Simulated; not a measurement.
# The band structure of MoSi₂P₄ bilayer

MoSi₂P₄ bilayer; a = 3.380 Å in the plane. These bands were taken from a PBE calculation with spin–orbit coupling by the program (a plane-wave cutoff of 420 eV and 12 × 12 × 1 k-points). Zero is the top of the valence band.

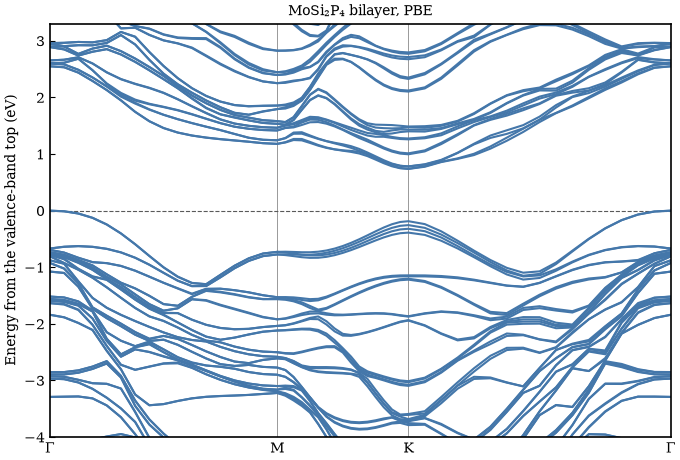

On the lines shown, the highest filled state is at Γ, the lowest empty one at K. That makes an indirect gap of 0.74 eV. Vertical transitions start at 0.92 eV, at K. Gaps from PBE tend to fall short of measured ones, often by a third or more.

Measured cost: 2.3 min on 8 threads of AMD EPYC 7B13 (Zen 3), shared host (SCF and bands, PBE, spin-orbit, Si2MoP4, 14 atoms, k-mesh 12×12×1, cutoff 420 eV).
